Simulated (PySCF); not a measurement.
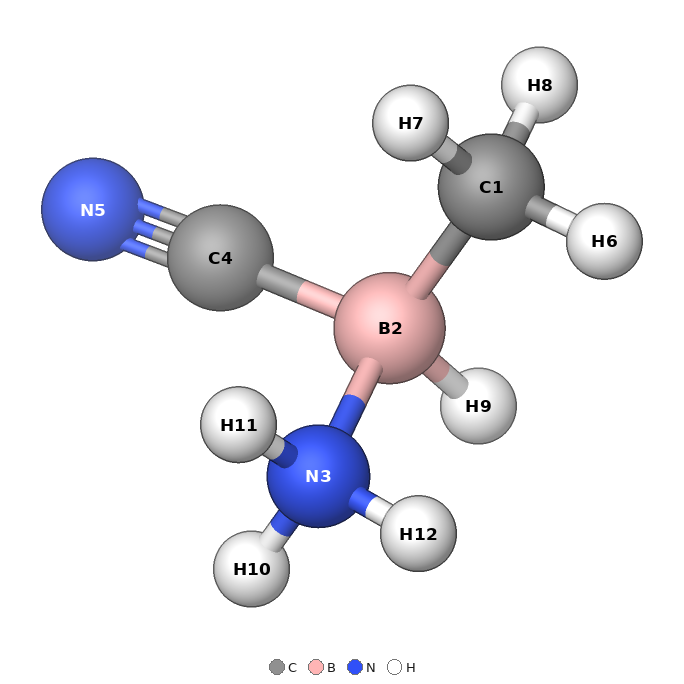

The geometry was computed by an optimisation with PBE0-D3(BJ)/def2-SVP. No frequency run is at hand to confirm it as a minimum. Method: delta-SCF UKS SCAN, pcX-2 on the ionised atom, pcseg-1 elsewhere, spin-free X2C (PySCF 2.14.0).

Give the core-electron binding energies (to vacuum) of C1 1s, B2 1s, N3 1s, C4 1s, N5 1s.

```csv
atom,level,binding energy (eV)
C1,1s,289.8
B2,1s,195.4
N3,1s,408.7
C4,1s,290.8
N5,1s,404.1
```

The PySCF run behind this (12 atoms in its input) needed 26 s on one thread (processor not recorded).
